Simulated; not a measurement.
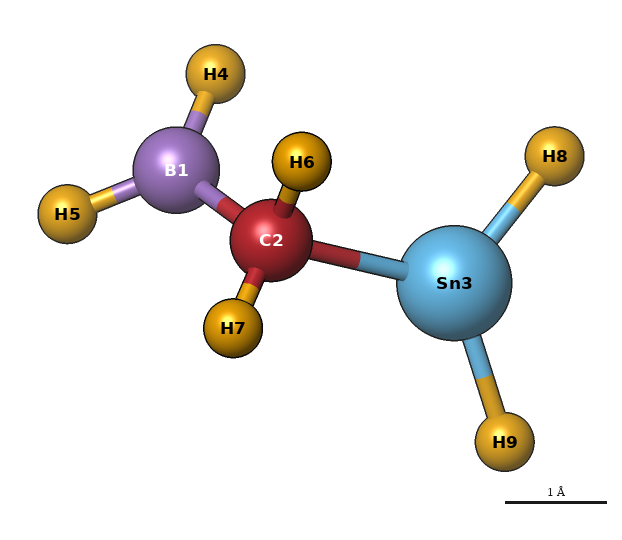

The view is orthographic, and the bar gives the scale. State: charge +1, singlet. The geometry was computed by an optimisation with PBE0-D4/def2-TZVP. No frequency run is at hand to confirm it as a minimum.

Give an XYZ file in the frame of the picture: x to the right, y up, z towards the viewer, origin at the mean of the atomic positions.

```xyz
9
CH6BSn
B   -1.32   0.60  -0.34
C   -0.37  -0.10   0.69
Sn   1.45  -0.53  -0.23
H   -0.93   1.56  -0.93
H   -2.41   0.16  -0.53
H   -0.07   0.68   1.41
H   -0.76  -0.98   1.21
H    2.46   0.74  -0.73
H    1.96  -2.12  -0.54
```

The PBE0-D4/def2-TZVP relaxation behind this (9 atoms in its input) took 51 s of wall time on 2 threads (processor not recorded). The program was a development build.
